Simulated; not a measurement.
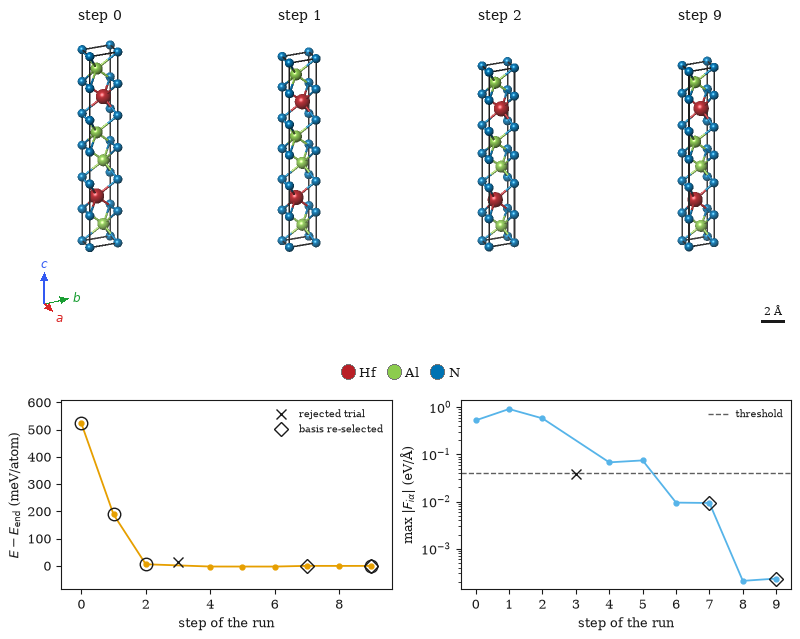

Frames of a relaxation of a crystal of HfAl₂N₃ (a generated structure, set up in P6_3/mmc) (coarse preliminary run), marked on the history of the run. Style: ball-and-stick. Shown: the cell of the calculation, slightly off an axis.

These are results of an electronic-structure code, DFT PBE, scalar-relativistic, plane waves, PAW, not measurements.

The input:
```yaml
crystal:
  lattice:
    - [3.31415859, 0.0, 0.0]
    - [-1.65707929, 2.87014553, 0.0]
    - [0.0, 0.0, 17.18495912]
  atoms:
    - { symbol: Hf, position: [0.66666667, 0.33333333, 0.25] }
    - { symbol: Hf, position: [0.33333333, 0.66666667, 0.75] }
    - { symbol: Al, position: [0.66666667, 0.33333333, 0.58333333] }
    - { symbol: Al, position: [0.66666667, 0.33333333, 0.91666667] }
    - { symbol: Al, position: [0.33333333, 0.66666667, 0.08333333] }
    - { symbol: Al, position: [0.33333333, 0.66666667, 0.41666667] }
    - { symbol: "N", position: [0.0, 0.0, 0.0] }
    - { symbol: "N", position: [0.0, 0.0, 0.33333333] }
    - { symbol: "N", position: [0.0, 0.0, 0.66666667] }
    - { symbol: "N", position: [0.0, 0.0, 0.16666667] }
    - { symbol: "N", position: [0.0, 0.0, 0.5] }
    - { symbol: "N", position: [0.0, 0.0, 0.83333333] }
basis:
  ecutwfc: 420
kpoints:
  mp_grid: { grid: [6, 6, 1] }
hamiltonian:
  xc: pbe
scf:
  occupations: { method: gaussian, width: 0.1 }
  lower_state_search: "off"
output:
  forces: true
  stress: true
  eigenvalues: true
relax:
  adjacent_minimum: "off"
  f_tol: 0.04
  max_steps: 70
  cell: { stress_tol: 0.4 }
```

Command:
```bash
dft run input.yaml --threads 1 --pin off --max-ram 2560MiB --backend cpu --events-out ev --progress --plain --runs-dir out
```

Question: Describe the path.

Answer: The energy falls by 523 meV per atom in 6 accepted moves (9 points after the start). The largest force component goes from 0.53 to 0.00023 eV/Å. Pressure: −34.15 GPa at the start and 0.00 GPa at the end. The line search rejected the trial step at point 3 of the run, counted from 0. The SCF was repeated twice at an unchanged geometry on a basis and grid sized afresh for the cell, which shifted the energy by 2.5 meV per atom at most. The largest moves relative to the cell, 0.13 Å, are those of N8, N9, N10 and N12. N10 goes along −c. By element the largest moves are N 0.13 Å, Al 0.05 Å. Hf stays in place. Cell: a = b 3.314 → 2.966 Å (−10.5 %), c 17.185 → 15.771 Å (−8.2 %). Volume −26.5 %. Among the contacts that change: Hf1–Hf1 3.314 → 2.966 Å, Al3–N9 2.390 → 2.112 Å, Al3–N11 2.390 → 2.130 Å, Hf1–N10 2.390 → 2.238 Å. Bond angles that change, for instance: Hf1–N8–Hf1 87.8° → 83.0°, Hf1–N8–Al6 180.0° → 175.7°. The space group stays P6_3/mmc (No. 194). Cost: 36 s on 1 thread of Arm Neoverse V2 (shared host), peak memory 0.44 GiB. Energy changes below include the shifts from bases selected anew. From step 0 to 1: Al atoms move most (0.02 Å), volume −12.7 %, energy −335 meV per atom. From step 1 to 2: N atoms move most (0.08 Å), volume −14.0 %, energy −183 meV per atom. From step 2 to 9: N atoms move most (0.04 Å), volume −2.1 %, energy −6.0 meV per atom.

| step | E − E(0), meV/atom | largest force component, eV/Å | pressure, GPa | volume, Å³/atom | note |
| --- | --- | --- | --- | --- | --- |
| 0 | 0.00 | 0.5261 | -34.15 | 13.622 |  |
| 1 | -334.70 | 0.9164 | -24.04 | 11.891 |  |
| 2 | -517.40 | 0.5803 | -3.18 | 10.231 |  |
| 3 | -507.81 | 0.0389 | 2.80 | 9.891 | rejected |
| 4 | -525.75 | 0.0678 | 0.66 | 10.002 |  |
| 5 | -525.81 | 0.0746 | 0.00 | 10.035 |  |
| 6 | -525.83 | 0.0095 | -0.10 | 10.038 |  |
| 7 | -523.33 | 0.0093 | -0.54 | 10.038 | same geometry, new basis |
| 8 | -523.45 | 0.0002 | 0.01 | 10.014 |  |
| 9 | -523.42 | 0.0002 | 0.00 | 10.014 | same geometry, new basis |
